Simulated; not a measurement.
## RbClO4: geometry relaxation (part 1 of 2)

System: RbClO4 (6 atoms in the cell).
Method: DFT PBEsol, scalar-relativistic, plane waves, PAW, no spin polarisation.

The structure derives from an entry of the Crystallography Open Database.

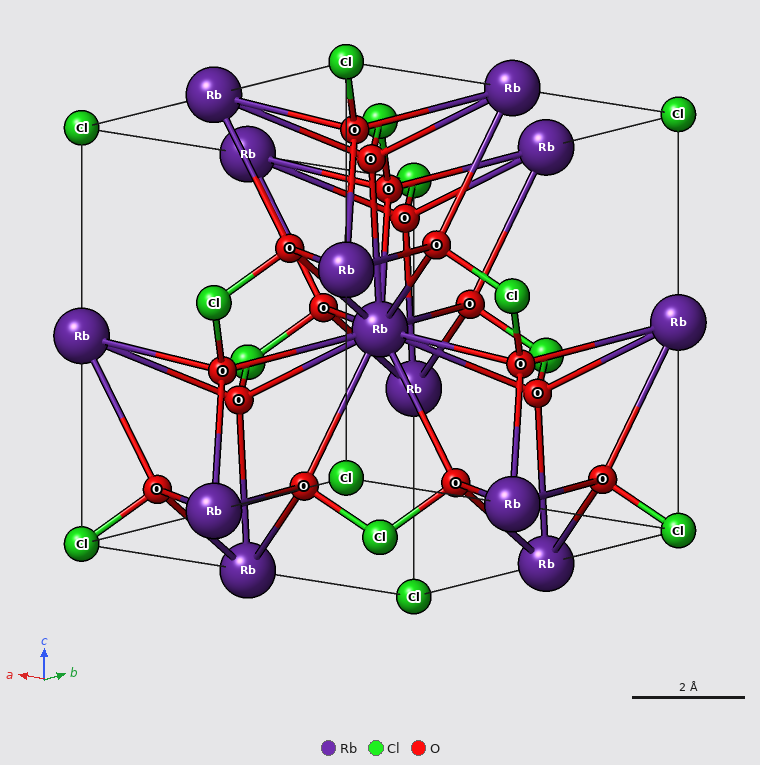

**Figure 1.** The input geometry (ball-and-stick view of the cell 4 times as large as that of the calculation, set on its symmetry axes, seen at an oblique angle). An atom can appear more than once, as a periodic image.

## Input
```yaml
crystal:
  lattice:
    - [0.0, 3.825, 3.825]
    - [3.825, 0.0, 3.825]
    - [3.825, 3.825, 0.0]
  atoms:
    - { symbol: Rb, position: [0.5, 0.5, 0.5] }
    - { symbol: Cl, position: [0.0, 0.0, 0.0] }
    - { symbol: O, position: [0.127, 0.127, 0.127] }
    - { symbol: O, position: [0.619, 0.127, 0.127] }
    - { symbol: O, position: [0.127, 0.127, 0.619] }
    - { symbol: O, position: [0.127, 0.619, 0.127] }
basis:
  ecutwfc: 420
kpoints:
  mp_grid: { grid: [4, 4, 4] }
hamiltonian:
  xc: pbesol
scf:
  occupations: { method: gaussian, width: 0.1 }
output:
  forces: true
  stress: true
  eigenvalues: true
relax:
  adjacent_minimum: "off"
  f_tol: 0.05
  max_steps: 80
  cell: { stress_tol: 0.5 }
```

Launched with:
```bash
dft run input.yaml --threads 1 --pin off --max-ram 2560MiB --backend cpu --events-out ev --progress --plain --runs-dir out
```

## The program's output
```
Engine: dft, x86_64-unknown-linux-gnu
Pseudopotentials: kind: paw
Pseudopotential: Rb, paw, valence charge 9, recommended cutoff 420 eV (normal), Rb.paw
Pseudopotential: Cl, paw, valence charge 7, recommended cutoff 420 eV (normal), Cl.paw
Pseudopotential: O, paw, valence charge 6, recommended cutoff 420 eV (normal), O.paw
Functional definition: PBEsol
  exchange = pbesol_x
  correlation = pbesol_c
Crystal: 6 atoms, lattice volume = 111.924 Å³
Basis set: ecut = 420 eV, 2133 PW (Γ), exchange–correlation on 80×80×80 points (8 copies of the dense FFT grid, shifted against one another)
Bands: 26, of which v1, the nominal top of the filled ones, is band 20 counted from 1 (19 counted from 0)
Symmetry: 24 space group operations
Space group: F-43m (ITA 216), of the structure as read, at distance tolerance 4.8e-5 Å
k-points: 8 of 64 (time reversal used)
Non-local potential: Rb, projectors of the file, l = 0: 3, l = 1: 2, l = 2: 2
Non-local potential: Cl, projectors of the file, l = 0: 2, l = 1: 2, l = 2: 2
Non-local potential: O, projectors of the file, l = 0: 2, l = 1: 2, l = 2: 1
PAW form: soft (Blöchl's): semilocal exchange-correlation on the pseudo side does not see the compensation charge
PAW frozen core: Rb, regenerated for the run's functional, and the local potential with it (the file was generated under x = pbe(κ = 0.804, μ = 0.2195149727645171), c = pbe(β = 0.06672455060314922))
PAW frozen core: Cl, regenerated for the run's functional, and the local potential with it (the file was generated under x = pbe(κ = 0.804, μ = 0.2195149727645171), c = pbe(β = 0.06672455060314922))
PAW frozen core: O, regenerated for the run's functional, and the local potential with it (the file was generated under x = pbe(κ = 0.804, μ = 0.2195149727645171), c = pbe(β = 0.06672455060314922))
PAW one-centre angular grid: Rb, 110 points (default); XC on 64 Gauss nodes
PAW one-centre angular grid: Cl, 110 points (default); XC on 64 Gauss nodes
PAW one-centre angular grid: O, 110 points (default); XC on 64 Gauss nodes
Initial density: superposition of atomic densities (neutral atoms: chi_scale 0, normalization atom), corrected by the library's trained network
Initial wavefunctions: pseudopotential atomic-orbital guess
Functional: x = pbesol(κ = 0.804, μ = 0.12345679012345678), c = pbesol(β = 0.046)
SCF iter   1: F=—  HF=-6512.317640 eV  |F-HF|=—  |Δ(HF+E_count)|=         —  Δρ=7.86e-3  dr2=4.77e-2  ethr=1.77e-3  ⟨swp⟩=6.0  Hψ=1050  notcnv=0
preconditioner: auto → none  [insulator: Δε(μ)=1.076 eV  Ē_g=13.520 eV  σ=0.100 eV  W_gap=1.00  n_scr=14 (ndim 8)  ℏωp=22.2 eV  f_vac=0.175  D(μ)=0.00/eV (n_scr^D=0)  ε∞_Penn≈3.7]
SCF iter   2: F=—  HF=-6512.309901 eV  |F-HF|=—  |Δ(HF+E_count)|=   7.74e-3  Δρ=3.79e-3  dr2=1.90e-2  ethr=1.19e-4  ⟨swp⟩=2.0  Hψ=450  notcnv=0  defer=10
SCF iter   3: F=—  HF=-6512.306370 eV  |F-HF|=—  |Δ(HF+E_count)|=   3.53e-3  Δρ=1.37e-3  dr2=2.08e-3  ethr=4.74e-5  ⟨swp⟩=2.0  Hψ=269  notcnv=0  defer=10
SCF iter   4: F=—  HF=-6512.306231 eV  |F-HF|=—  |Δ(HF+E_count)|=   1.39e-4  Δρ=4.82e-4  dr2=1.26e-4  ethr=5.21e-6  ⟨swp⟩=2.1  Hψ=238  notcnv=0  defer=10
SCF iter   5: F=—  HF=-6512.306358 eV  |F-HF|=—  |Δ(HF+E_count)|=   1.27e-4  Δρ=6.07e-5  dr2=1.83e-6  ethr=3.16e-7  ⟨swp⟩=3.0  Hψ=378  notcnv=0  defer=10
SCF iter   6: F=—  HF=-6512.306367 eV  |F-HF|=—  |Δ(HF+E_count)|=   9.01e-6  Δρ=1.57e-5  dr2=1.50e-7  ethr=4.57e-9  ⟨swp⟩=2.5  Hψ=364  notcnv=0  defer=10
SCF iter   7: F=-6512.306368 eV  HF=-6512.306368 eV  |F-HF|=5.15e-9  |Δ(HF+E_count)|=   3.99e-7  Δρ=1.96e-6  dr2=2.02e-9  ethr=2.50e-10  ⟨swp⟩=9.1  Hψ=876  notcnv=0
SCF 1 converged in 7 iterations: F = -6512.306368 eV  dr2 = 2.02e-9
  greatest PAW one-centre occupation: 0.973 electrons in one spin orbital (limit 2), on the Rb atom at site 0 (counted from 0), in its partial waves of l = 0
relax step   1: F+E_penalty+E_count = -6512.30636777 eV  Δ(F+E_penalty+E_count) = +0.000e0 eV  max|allowed force component| = 2.908e0 eV/Å  Δτ_max = 0.0000 Å  P = -14.487 GPa  Ω = 111.924 Å³  (7 SCF iters, dr2 threshold 1.00e-7 eV, accepted)
Crystal: 6 atoms, lattice volume = 115.807 Å³
Basis set: ecut = 420 eV, 2229 PW (Γ), exchange–correlation on 80×80×80 points (8 copies of the dense FFT grid, shifted against one another)
Initial density: handed on by an earlier stage of this run
Initial wavefunctions: those handed on with the density
iter 1 solved again at ethr=8.95e-4 eV; its pass at ethr=3.10e-3 eV (dr2=3.58e-1 eV) is discarded
SCF iter   1: F=—  HF=-6513.780296 eV  |F-HF|=—  |Δ(HF+E_count)|=         —  Δρ=3.53e-2  dr2=3.58e-1  ethr=8.95e-4  ⟨swp⟩=1.0  Hψ=1120  notcnv=0
preconditioner: auto → none  [insulator: Δε(μ)=2.630 eV  Ē_g=14.406 eV  σ=0.100 eV  W_gap=1.00  n_scr=14 (ndim 8)  ℏωp=21.8 eV  f_vac=0.182  D(μ)=0.00/eV (n_scr^D=0)  ε∞_Penn≈3.3]
SCF iter   2: F=—  HF=-6513.722513 eV  |F-HF|=—  |Δ(HF+E_count)|=   5.78e-2  Δρ=1.56e-2  dr2=8.15e-2  ethr=8.95e-4  ⟨swp⟩=2.2  Hψ=402  notcnv=0
SCF iter   3: F=—  HF=-6513.720479 eV  |F-HF|=—  |Δ(HF+E_count)|=   2.03e-3  Δρ=8.53e-3  dr2=3.20e-2  ethr=2.04e-4  ⟨swp⟩=2.0  Hψ=391  notcnv=0
SCF iter   4: F=—  HF=-6513.717091 eV  |F-HF|=—  |Δ(HF+E_count)|=   3.39e-3  Δρ=3.71e-3  dr2=2.43e-3  ethr=8.00e-5  ⟨swp⟩=2.0  Hψ=239  notcnv=0
SCF iter   5: F=—  HF=-6513.717537 eV  |F-HF|=—  |Δ(HF+E_count)|=   4.45e-4  Δρ=8.14e-4  dr2=1.10e-4  ethr=6.07e-6  ⟨swp⟩=1.9  Hψ=219  notcnv=0
SCF iter   6: F=—  HF=-6513.717581 eV  |F-HF|=—  |Δ(HF+E_count)|=   4.39e-5  Δρ=1.11e-4  dr2=2.79e-6  ethr=2.76e-7  ⟨swp⟩=1.9  Hψ=250  notcnv=0
SCF iter   7: F=-6513.717582 eV  HF=-6513.717582 eV  |F-HF|=6.48e-8  |Δ(HF+E_count)|=   1.40e-6  Δρ=1.25e-5  dr2=9.84e-8  ethr=1.50e-9  ⟨swp⟩=9.4  Hψ=969  notcnv=0
SCF 2 converged in 7 iterations: F = -6513.717582 eV  dr2 = 9.84e-8
relax step   2: F+E_penalty+E_count = -6513.71758211 eV  Δ(F+E_penalty+E_count) = -1.411e0 eV  max|allowed force component| = 2.485e0 eV/Å  Δτ_max = 0.0923 Å  P = -12.580 GPa  Ω = 115.807 Å³  energy of the carried Pulay correction = -1.155e-2 eV  (7 SCF iters, dr2 threshold 6.00e-7 eV, accepted)
Crystal: 6 atoms, lattice volume = 110.241 Å³
Basis set: ecut = 420 eV, 2109 PW (Γ), exchange–correlation on 80×80×80 points (8 copies of the dense FFT grid, shifted against one another)
SCF iter   1: F=—  HF=-6515.278372 eV  |F-HF|=—  |Δ(HF+E_count)|=         —  Δρ=7.16e-2  dr2=2.37e0  ethr=3.10e-3  ⟨swp⟩=6.6  Hψ=994  notcnv=0
preconditioner: auto → none  [insulator: Δε(μ)=6.676 eV  Ē_g=17.262 eV  σ=0.100 eV  W_gap=1.00  n_scr=14 (ndim 8)  ℏωp=21.8 eV  f_vac=0.189  D(μ)=0.00/eV (n_scr^D=0)  ε∞_Penn≈2.6]
SCF iter   2: F=—  HF=-6514.697611 eV  |F-HF|=—  |Δ(HF+E_count)|=   5.81e-1  Δρ=2.54e-2  dr2=2.39e-1  ethr=3.10e-3  ⟨swp⟩=3.0  Hψ=484  notcnv=0  defer=11
SCF iter   3: F=—  HF=-6514.690154 eV  |F-HF|=—  |Δ(HF+E_count)|=   7.46e-3  Δρ=1.26e-2  dr2=3.79e-2  ethr=5.99e-4  ⟨swp⟩=2.0  Hψ=392  notcnv=0  defer=11
SCF iter   4: F=—  HF=-6514.703471 eV  |F-HF|=—  |Δ(HF+E_count)|=   1.33e-2  Δρ=5.39e-3  dr2=1.04e-2  ethr=9.48e-5  ⟨swp⟩=2.0  Hψ=390  notcnv=0  defer=11
SCF iter   5: F=—  HF=-6514.704765 eV  |F-HF|=—  |Δ(HF+E_count)|=   1.29e-3  Δρ=8.85e-4  dr2=1.90e-4  ethr=2.60e-5  ⟨swp⟩=2.2  Hψ=337  notcnv=0  defer=11
SCF iter   6: F=—  HF=-6514.704923 eV  |F-HF|=—  |Δ(HF+E_count)|=   1.59e-4  Δρ=1.08e-4  dr2=3.51e-6  ethr=4.75e-7  ⟨swp⟩=2.1  Hψ=345  notcnv=0  defer=11
SCF iter   7: F=-6514.704925 eV  HF=-6514.704925 eV  |F-HF|=6.68e-8  |Δ(HF+E_count)|=   1.83e-6  Δρ=8.84e-6  dr2=1.06e-7  ethr=1.50e-9  ⟨swp⟩=11.9  Hψ=1177  notcnv=0
SCF 3 converged in 7 iterations: F = -6514.704925 eV  dr2 = 1.06e-7
relax step   3: F+E_penalty+E_count = -6514.70492504 eV  Δ(F+E_penalty+E_count) = -9.873e-1 eV  max|allowed force component| = 2.631e0 eV/Å  Δτ_max = 0.1950 Å  P = +12.102 GPa  Ω = 110.241 Å³  energy of the carried Pulay correction = +5.131e-3 eV  (7 SCF iters, dr2 threshold 6.00e-7 eV, accepted)
Crystal: 6 atoms, lattice volume = 106.342 Å³
Basis set: ecut = 420 eV, 2085 PW (Γ), exchange–correlation on 80×80×80 points (8 copies of the dense FFT grid, shifted against one another)
iter 1 solved again at ethr=1.99e-3 eV; its pass at ethr=3.10e-3 eV (dr2=7.96e-1 eV) is discarded
SCF iter   1: F=—  HF=-6515.400878 eV  |F-HF|=—  |Δ(HF+E_count)|=         —  Δρ=4.02e-2  dr2=7.99e-1  ethr=1.99e-3  ⟨swp⟩=1.0  Hψ=1212  notcnv=0
preconditioner: auto → none  [insulator: Δε(μ)=4.823 eV  Ē_g=16.071 eV  σ=0.100 eV  W_gap=1.00  n_scr=14 (ndim 8)  ℏωp=22.8 eV  f_vac=0.176  D(μ)=0.00/eV (n_scr^D=0)  ε∞_Penn≈3.0]
SCF iter   2: F=—  HF=-6515.134085 eV  |F-HF|=—  |Δ(HF+E_count)|=   2.67e-1  Δρ=1.50e-2  dr2=4.71e-2  ethr=1.99e-3  ⟨swp⟩=3.0  Hψ=382  notcnv=0
SCF iter   3: F=—  HF=-6515.131831 eV  |F-HF|=—  |Δ(HF+E_count)|=   2.25e-3  Δρ=6.71e-3  dr2=7.39e-3  ethr=1.18e-4  ⟨swp⟩=2.4  Hψ=374  notcnv=0
SCF iter   4: F=—  HF=-6515.133952 eV  |F-HF|=—  |Δ(HF+E_count)|=   2.12e-3  Δρ=1.82e-3  dr2=3.56e-3  ethr=1.85e-5  ⟨swp⟩=2.8  Hψ=494  notcnv=0
SCF iter   5: F=—  HF=-6515.133072 eV  |F-HF|=—  |Δ(HF+E_count)|=   8.80e-4  Δρ=5.08e-4  dr2=6.07e-5  ethr=8.89e-6  ⟨swp⟩=2.0  Hψ=268  notcnv=0
SCF iter   6: F=—  HF=-6515.133080 eV  |F-HF|=—  |Δ(HF+E_count)|=   8.07e-6  Δρ=5.80e-5  dr2=2.27e-6  ethr=1.52e-7  ⟨swp⟩=2.2  Hψ=346  notcnv=0
SCF iter   7: F=-6515.133079 eV  HF=-6515.133079 eV  |F-HF|=6.51e-8  |Δ(HF+E_count)|=   7.13e-7  Δρ=1.72e-5  dr2=1.46e-7  ethr=1.50e-9  ⟨swp⟩=8.1  Hψ=957  notcnv=0
SCF 4 converged in 7 iterations: F = -6515.133079 eV  dr2 = 1.46e-7
relax step   4: F+E_penalty+E_count = -6515.13307883 eV  Δ(F+E_penalty+E_count) = -4.282e-1 eV  max|allowed force component| = 1.022e0 eV/Å  Δτ_max = 0.1285 Å  P = -3.978 GPa  Ω = 106.342 Å³  energy of the carried Pulay correction = +1.732e-2 eV  (7 SCF iters, dr2 threshold 6.00e-7 eV, accepted)
Crystal: 6 atoms, lattice volume = 111.383 Å³
iter 1 solved again at ethr=3.07e-4 eV; its pass at ethr=3.10e-3 eV (dr2=1.23e-1 eV) is discarded
SCF iter   1: F=—  HF=-6515.311042 eV  |F-HF|=—  |Δ(HF+E_count)|=         —  Δρ=1.65e-2  dr2=1.24e-1  ethr=3.07e-4  ⟨swp⟩=1.0  Hψ=1109  notcnv=0
preconditioner: auto → none  [insulator: Δε(μ)=5.408 eV  Ē_g=15.601 eV  σ=0.100 eV  W_gap=1.00  n_scr=14 (ndim 8)  ℏωp=21.7 eV  f_vac=0.188  D(μ)=0.00/eV (n_scr^D=0)  ε∞_Penn≈2.9]
SCF iter   2: F=—  HF=-6515.273332 eV  |F-HF|=—  |Δ(HF+E_count)|=   3.77e-2  Δρ=6.16e-3  dr2=9.63e-3  ethr=3.07e-4  ⟨swp⟩=2.5  Hψ=348  notcnv=0
SCF iter   3: F=—  HF=-6515.273175 eV  |F-HF|=—  |Δ(HF+E_count)|=   1.57e-4  Δρ=3.23e-3  dr2=2.49e-3  ethr=2.41e-5  ⟨swp⟩=2.4  Hψ=358  notcnv=0
SCF iter   4: F=—  HF=-6515.273535 eV  |F-HF|=—  |Δ(HF+E_count)|=   3.60e-4  Δρ=1.64e-3  dr2=1.37e-3  ethr=6.23e-6  ⟨swp⟩=2.0  Hψ=335  notcnv=0
SCF iter   5: F=—  HF=-6515.273275 eV  |F-HF|=—  |Δ(HF+E_count)|=   2.60e-4  Δρ=3.18e-4  dr2=3.29e-5  ethr=3.42e-6  ⟨swp⟩=2.9  Hψ=369  notcnv=0
SCF iter   6: F=—  HF=-6515.273281 eV  |F-HF|=—  |Δ(HF+E_count)|=   6.39e-6  Δρ=4.06e-5  dr2=4.64e-7  ethr=1.50e-9  ⟨swp⟩=7.1  Hψ=1146  notcnv=0
SCF iter   7: F=-6515.273281 eV  HF=-6515.273281 eV  |F-HF|=1.46e-9  |Δ(HF+E_count)|=   1.32e-7  Δρ=3.50e-6  dr2=4.37e-9  ethr=1.16e-9  ⟨swp⟩=2.5  Hψ=780  notcnv=0
SCF 5 converged in 7 iterations: F = -6515.273281 eV  dr2 = 4.37e-9
relax step   5: F+E_penalty+E_count = -6515.27328133 eV  Δ(F+E_penalty+E_count) = -1.402e-1 eV  max|allowed force component| = 3.058e-1 eV/Å  Δτ_max = 0.0520 Å  P = -1.371 GPa  Ω = 111.383 Å³  energy of the carried Pulay correction = +1.643e-3 eV  (7 SCF iters, dr2 threshold 6.00e-7 eV, accepted)
Crystal: 6 atoms, lattice volume = 111.639 Å³
iter 1 solved again at ethr=1.75e-5 eV; its pass at ethr=3.10e-3 eV (dr2=7.01e-3 eV) is discarded
SCF iter   1: F=—  HF=-6515.286939 eV  |F-HF|=—  |Δ(HF+E_count)|=         —  Δρ=4.22e-3  dr2=8.12e-3  ethr=1.75e-5  ⟨swp⟩=2.0  Hψ=1057  notcnv=0
preconditioner: auto → none  [insulator: Δε(μ)=5.435 eV  Ē_g=15.808 eV  σ=0.100 eV  W_gap=1.00  n_scr=14 (ndim 8)  ℏωp=21.7 eV  f_vac=0.187  D(μ)=0.00/eV (n_scr^D=0)  ε∞_Penn≈2.9]
SCF iter   2: F=—  HF=-6515.284444 eV  |F-HF|=—  |Δ(HF+E_count)|=   2.50e-3  Δρ=1.53e-3  dr2=5.01e-4  ethr=1.75e-5  ⟨swp⟩=2.0  Hψ=352  notcnv=0
SCF iter   3: F=—  HF=-6515.284450 eV  |F-HF|=—  |Δ(HF+E_count)|=   6.51e-6  Δρ=7.21e-4  dr2=9.37e-5  ethr=1.25e-6  ⟨swp⟩=2.0  Hψ=310  notcnv=0
SCF iter   4: F=—  HF=-6515.284489 eV  |F-HF|=—  |Δ(HF+E_count)|=   3.88e-5  Δρ=3.34e-4  dr2=8.83e-5  ethr=2.34e-7  ⟨swp⟩=2.0  Hψ=336  notcnv=0
SCF iter   5: F=—  HF=-6515.284471 eV  |F-HF|=—  |Δ(HF+E_count)|=   1.78e-5  Δρ=6.84e-5  dr2=2.11e-6  ethr=2.21e-7  ⟨swp⟩=2.1  Hψ=282  notcnv=0
SCF iter   6: F=-6515.284471 eV  HF=-6515.284471 eV  |F-HF|=1.74e-9  |Δ(HF+E_count)|=   1.89e-7  Δρ=7.98e-6  dr2=1.65e-8  ethr=1.50e-9  ⟨swp⟩=6.1  Hψ=928  notcnv=0
SCF 6 converged in 6 iterations: F = -6515.284471 eV  dr2 = 1.65e-8
relax step   6: F+E_penalty+E_count = -6515.28447137 eV  Δ(F+E_penalty+E_count) = -1.119e-2 eV  max|allowed force component| = 4.308e-4 eV/Å  Δτ_max = 0.0122 Å  P = +0.016 GPa  Ω = 111.639 Å³  energy of the carried Pulay correction = +8.653e-4 eV  (6 SCF iters, dr2 threshold 6.00e-7 eV, accepted)
Crystal: 6 atoms, lattice volume = 111.737 Å³
iter 1 solved again at ethr=3.68e-8 eV; its pass at ethr=3.10e-3 eV (dr2=1.47e-5 eV) is discarded
SCF iter   1: F=—  HF=-6515.284185 eV  |F-HF|=—  |Δ(HF+E_count)|=         —  Δρ=1.31e-4  dr2=1.40e-5  ethr=3.68e-8  ⟨swp⟩=2.8  Hψ=1001  notcnv=0
preconditioner: auto → none  [insulator: Δε(μ)=5.393 eV  Ē_g=15.802 eV  σ=0.100 eV  W_gap=1.00  n_scr=14 (ndim 8)  ℏωp=21.7 eV  f_vac=0.188  D(μ)=0.00/eV (n_scr^D=0)  ε∞_Penn≈2.9]
SCF iter   2: F=—  HF=-6515.284183 eV  |F-HF|=—  |Δ(HF+E_count)|=   2.25e-6  Δρ=6.92e-5  dr2=4.12e-6  ethr=3.50e-8  ⟨swp⟩=2.0  Hψ=296  notcnv=0
SCF iter   3: F=—  HF=-6515.284177 eV  |F-HF|=—  |Δ(HF+E_count)|=   6.45e-6  Δρ=3.67e-5  dr2=3.96e-7  ethr=1.03e-8  ⟨swp⟩=2.0  Hψ=301  notcnv=0
SCF iter   4: F=—  HF=-6515.284177 eV  |F-HF|=—  |Δ(HF+E_count)|=   1.74e-8  Δρ=1.16e-5  dr2=3.38e-8  ethr=9.91e-10  ⟨swp⟩=2.1  Hψ=345  notcnv=0
SCF iter   5: F=-6515.284177 eV  HF=-6515.284177 eV  |F-HF|=3.82e-10  |Δ(HF+E_count)|=  4.97e-10  Δρ=1.56e-6  dr2=5.35e-10  ethr=1.50e-11  ⟨swp⟩=5.0  Hψ=765  notcnv=0
SCF 7 converged in 5 iterations: F = -6515.284177 eV  dr2 = 5.35e-10
```

Cost: the PBEsol cell relaxation behind this (6 atoms in its input) took 17 s on one thread of Intel Xeon Platinum 8124M (Skylake/Cascade Lake), with a peak memory of 0.4 GiB. The host was shared, so the time is rough. The program was a development build.
